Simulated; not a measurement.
## Single-point calculation of ZnO

The run: single-point calculation of ZnO (P6₃mc, 8 atoms in the cell). Method and program: DFT, PBE, PAW with the program's default frozen-core files, scalar-relativistic, no spin polarisation.

It belongs to a series of runs on one base structure; here: bulk in the slab's orientation, PAW files. Figures and captions count atoms from 1; the log counts them from 0 in places.

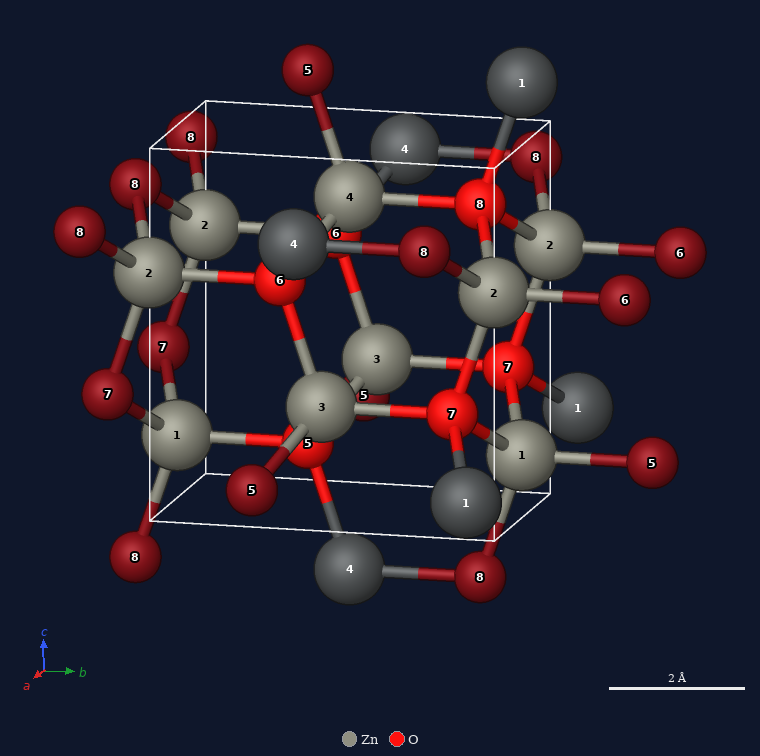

Fig. 1: The structure (ball-and-stick view of the cell of the calculation, seen slightly off an axis; neighbours outside the cell are drawn fainter; atoms are numbered from 1 in the order of the input).

Input file:
```yaml
crystal:
  lattice:
    - [-1.6395523398, 2.8397879543, 0.0]
    - [0.0, 0.0, 5.2939910384]
    - [4.9186570196, 2.8397879543, 0.0]
  atoms:
    - { symbol: Zn, position: [0.5, 0.998484604, 0.166666667] }
    - { symbol: Zn, position: [0.0, 0.998484604, 0.666666667] }
    - { symbol: Zn, position: [0.0, 0.498484604, 0.333333333] }
    - { symbol: Zn, position: [0.5, 0.498484604, 0.833333333] }
    - { symbol: O, position: [0.5, 0.377515396, 0.166666667] }
    - { symbol: O, position: [0.0, 0.377515396, 0.666666667] }
    - { symbol: O, position: [0.0, 0.877515396, 0.333333333] }
    - { symbol: O, position: [0.5, 0.877515396, 0.833333333] }
kpoints:
  mp_grid: { grid: [9, 6, 6] }
scf:
  occupations: { method: fermi_dirac, width: 0.02 }
hamiltonian:
  xc: pbe
  pseudopotentials: { kind: paw }
output:
  forces: true
  stress: true
  eigenvalues: true
  write_density: true
  write_potential: true
  elf: true
  volumetric_format: npy
```

Launch command:
```bash
dft run input.yaml --threads 3 --pin off --max-ram 8192MiB --backend cpu --events-out ev --progress --plain --runs-dir out
```

The program's output:
```
Engine: dft, aarch64-unknown-linux-gnu
Pseudopotentials: kind: paw
Pseudopotential: Zn, paw, valence charge 12, recommended cutoff 420 eV (normal), Zn.paw
Pseudopotential: O, paw, valence charge 6, recommended cutoff 420 eV (normal), O.paw
Functional definition: PBE
  parameter kappa = 0.804
  parameter beta = 0.06672455060314922
  exchange = pbe_x(kappa = kappa, mu = beta*pi^2/3)
  correlation = pbe_c(beta = beta)
Crystal: 8 atoms, lattice volume = 98.595 Å³
Basis set: ecut = 420 eV, 1929 PW (Γ), exchange–correlation on 48×72×80 points (8 copies of the dense FFT grid, shifted against one another)
Bands: 44, of which v1, the nominal top of the filled ones, is band 36 counted from 1 (35 counted from 0)
Symmetry: 8 space group operations
Space group: P63mc (ITA 186), of the structure as read, at distance tolerance 4.6e-5 Å
k-points: 80 of 324 (time reversal used)
Non-local potential: Zn, projectors of the file, l = 0: 2, l = 1: 2, l = 2: 3, l = 3: 1
Non-local potential: O, projectors of the file, l = 0: 2, l = 1: 2, l = 2: 1
PAW form: soft (Blöchl's): semilocal exchange-correlation on the pseudo side does not see the compensation charge
PAW one-centre angular grid: Zn, 590 points (default); XC on 64 Gauss nodes
PAW one-centre angular grid: O, 110 points (default); XC on 64 Gauss nodes
Initial density: superposition of atomic densities (neutral atoms: chi_scale 0, normalization atom), corrected by the library's trained network
Initial wavefunctions: pseudopotential atomic-orbital guess
Functional: x = pbe(κ = 0.804, μ = 0.2195149727645171), c = pbe(β = 0.06672455060314922)
SCF iter   1: F=—  HF=-15547.382402 eV  |F-HF|=—  |Δ(HF+E_count)|=         —  Δρ=6.12e-4  dr2=1.20e-4  ethr=1.77e-3  ⟨swp⟩=6.2  Hψ=12996  notcnv=0  defer=1
preconditioner: auto → Resta (q_TF=auto, 2.589 Å⁻¹)  ε∞=7.5  [insulator: Δε(μ)=0.743 eV  Ē_g=12.434 eV  σ=0.020 eV  W_gap=1.00  n_scr=34 (ndim 8)  ℏωp=31.7 eV  f_vac=0.042  D(μ)=0.00/eV (n_scr^D=0)  ε∞_Penn≈7.5]
SCF iter   2: F=—  HF=-15547.385636 eV  |F-HF|=—  |Δ(HF+E_count)|=   3.23e-3  Δρ=4.51e-4  dr2=7.41e-5  ethr=1.67e-7  ⟨swp⟩=3.0  Hψ=9183  notcnv=0  defer=116
SCF iter   3: F=—  HF=-15547.385827 eV  |F-HF|=—  |Δ(HF+E_count)|=   1.92e-4  Δρ=2.63e-4  dr2=2.79e-5  ethr=1.03e-7  ⟨swp⟩=2.0  Hψ=5839  notcnv=0  defer=116
SCF iter   4: F=—  HF=-15547.385948 eV  |F-HF|=—  |Δ(HF+E_count)|=   1.20e-4  Δρ=8.75e-5  dr2=5.04e-6  ethr=3.88e-8  ⟨swp⟩=2.0  Hψ=6160  notcnv=0  defer=116
SCF iter   5: F=—  HF=-15547.385947 eV  |F-HF|=—  |Δ(HF+E_count)|=   3.25e-7  Δρ=2.85e-5  dr2=6.31e-7  ethr=7.01e-9  ⟨swp⟩=2.0  Hψ=6138  notcnv=0  defer=116
SCF iter   6: F=—  HF=-15547.385948 eV  |F-HF|=—  |Δ(HF+E_count)|=   4.46e-7  Δρ=1.20e-5  dr2=1.00e-7  ethr=8.77e-10  ⟨swp⟩=2.0  Hψ=6160  notcnv=0  defer=116
SCF iter   7: F=-15547.385948 eV  HF=-15547.385948 eV  |F-HF|=1.24e-9  |Δ(HF+E_count)|=   1.93e-7  Δρ=3.94e-6  dr2=1.19e-8  ethr=1.39e-10  ⟨swp⟩=11.0  Hψ=23490  notcnv=0
SCF 1 converged in 7 iterations: F = -15547.385948 eV  dr2 = 1.19e-8
  greatest PAW one-centre occupation: 0.987 electrons in one spin orbital (limit 2), on the Zn atom at site 3 (counted from 0), in its partial waves of l = 2
```

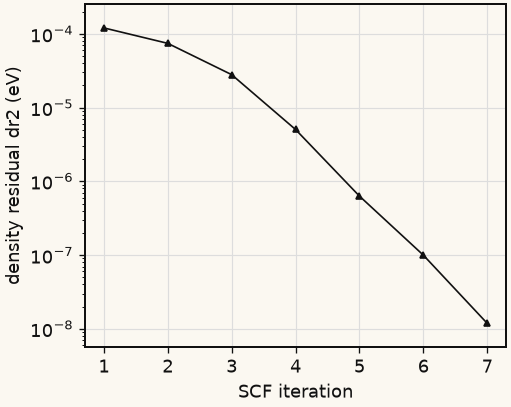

Fig. 2: Convergence of the self-consistent field: density residual dr2 against the SCF iteration. The residual falls at every step.

```
SCF converged after 7 iterations
Free energy (F): -15547.385948 eV
Harris-Foulkes:  -15547.385948 eV  (|F-HF|=1.24e-9)
Internal energy: -15547.385948 eV  (E = F + TS)
E sigma→0 (E₀):  -15547.385948 eV
Fermi energy:    7.091912 eV
--- Per-component energies (eV) ---
  E_band       = 101.890304
  E_kinetic    = 1220.094223
  E_local      = -8111.724646  (includes V_loc(G=0)·N_el)
  E_nonlocal   = 2670.505840
  E_hartree    = 3330.423621
  E_xc         = -838.607375
  E_vxc        = -577.933603  (∫ρ·V_xc dr)
  E_paw        = -7961.363192  (= ΣΔE_a)
  E_vpaw       = -1759.903594  (= ΣTr[D̂ρ^β])
  E_aug_tail   = 0.008320  (compensation charges beyond the density's cutoff)
  E_ewald      = -5856.722739
  E_smearing   = -0.000000  (= −TS)
  E_closure    = 0.000000  (closes the sum)
  Σ components = -15547.385948   (vs F -15547.385948, Δ=0.00e0)
--- Forces (eV/Å), atoms counted from 1 ---
  atom   1  Zn    -0.00002535    -0.00001464    -0.00011831
  atom   2  Zn    -0.00002535    -0.00001464    -0.00011831
  atom   3  Zn     0.00002535     0.00001464    -0.00011831
  atom   4  Zn     0.00002535     0.00001464    -0.00011831
  atom   5  O     -0.00001677    -0.00000968     0.00010558
  atom   6  O     -0.00001677    -0.00000968     0.00010558
  atom   7  O      0.00001677     0.00000968     0.00010558
  atom   8  O      0.00001677     0.00000968     0.00010558
  max |Σ_I F_I| component: 5.09e-5 eV/Å
--- Stress (GPa, compression-positive) ---
        0.027937       0.000272       0.000000
        0.000272       0.027623      -0.000000
       -0.000000      -0.000000       0.011341
  P = ⅓ Tr σ = 0.0223 GPa (0.223 kbar)
--- Band table (eV; the first three rows and the last of 80) ---
  k-point 0: bands = ["-11.0932", "-10.4545", "-10.4243", "-10.2492", "0.9807", "1.1645", "1.1645", "1.2031", "1.2048", "1.3418", "1.3463", "1.3463", "1.4037", "1.7765", "1.8073", "1.9074", "2.2388", "2.2388", "2.2774", "2.3978", "2.4308", "2.4308", "2.4749", "2.5454", "2.6974", "3.0185", "3.2768", "3.9894", "4.5708", "5.4784", "5.9191", "5.9598", "5.9598", "6.6306", "6.7101", "6.7101", "7.4540", "11.8256", "12.3500", "13.5462", "14.2513", "14.7851", "15.0015", "17.1188"]
  k-point 1: bands = ["-11.0573", "-10.5130", "-10.4081", "-10.2478", "0.9444", "1.1255", "1.1856", "1.2177", "1.2275", "1.3393", "1.3761", "1.3944", "1.3973", "1.7143", "1.8312", "1.8597", "2.2242", "2.2366", "2.2530", "2.3685", "2.4339", "2.4632", "2.4702", "2.6572", "2.6892", "2.9066", "3.3740", "4.0913", "4.6756", "5.6230", "5.7094", "5.8705", "5.9776", "6.2251", "6.5880", "6.6628", "8.0259", "11.8101", "12.1115", "14.0119", "14.2450", "14.7881", "15.0695", "17.2217"]
  k-point 2: bands = ["-10.9563", "-10.6489", "-10.3650", "-10.2658", "0.9129", "1.0368", "1.2379", "1.2410", "1.2647", "1.3490", "1.3637", "1.4614", "1.5507", "1.5677", "1.7379", "1.8790", "2.1662", "2.1845", "2.2379", "2.3083", "2.4413", "2.4601", "2.5622", "2.6301", "2.6664", "2.9126", "3.6332", "4.4787", "4.9464", "5.0630", "5.6020", "5.6276", "5.9279", "6.1335", "6.4539", "6.5290", "8.9218", "10.8841", "12.8086", "14.0912", "14.5987", "14.7921", "15.4017", "17.4338"]
  k-point 79: bands = ["-10.3511", "-10.3511", "-10.3511", "-10.3511", "0.8373", "0.8373", "0.8373", "0.8373", "1.6118", "1.6118", "1.6118", "1.6118", "1.6921", "1.6921", "1.6921", "1.6921", "2.4124", "2.4124", "2.4124", "2.4124", "2.4905", "2.4905", "2.4905", "2.4905", "3.0762", "3.0762", "3.0762", "3.0762", "5.2684", "5.2684", "5.2684", "5.2684", "5.4080", "5.4080", "5.4080", "5.4080", "12.3617", "12.3617", "12.3617", "12.3617", "14.9849", "14.9849", "14.9849", "14.9849"]
```

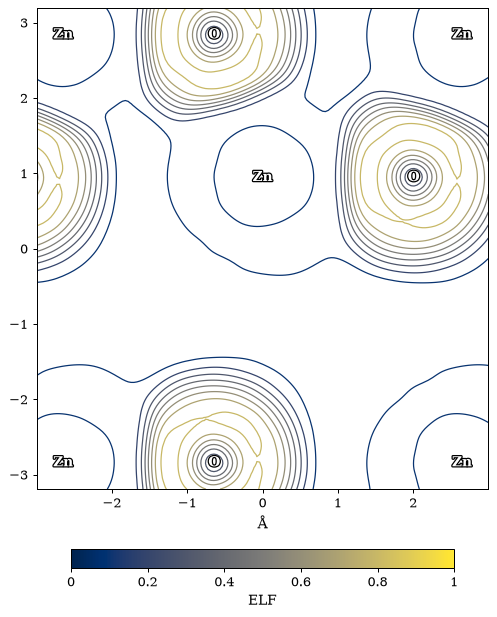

Fig. 3: ELF on the (100) plane of the calculation cell. Zn–O (2.01 Å): the ELF is about 0.25 at the midpoint. The fields are those of the smooth PAW valence density.

Summary:

| quantity | value |
| --- | --- |
| outcome | converged |
| space group (tolerance 0.01 Å) | P6₃mc (186) |
| electrons treated | 72 |
| free energy | −15547.3859 eV |
| Fermi energy | 7.092 eV |
| gap on the k-point mesh | 0.74 eV |
| pressure | 0.02 GPa |
| largest force (length of the vector) | under 0.001 eV/Å |
| hardware | 3 threads of Arm Neoverse V1, 24 GiB of memory available, shared host |
| wall time | 15 s (CPU time 45 s) |
| peak memory | 0.53 GiB |
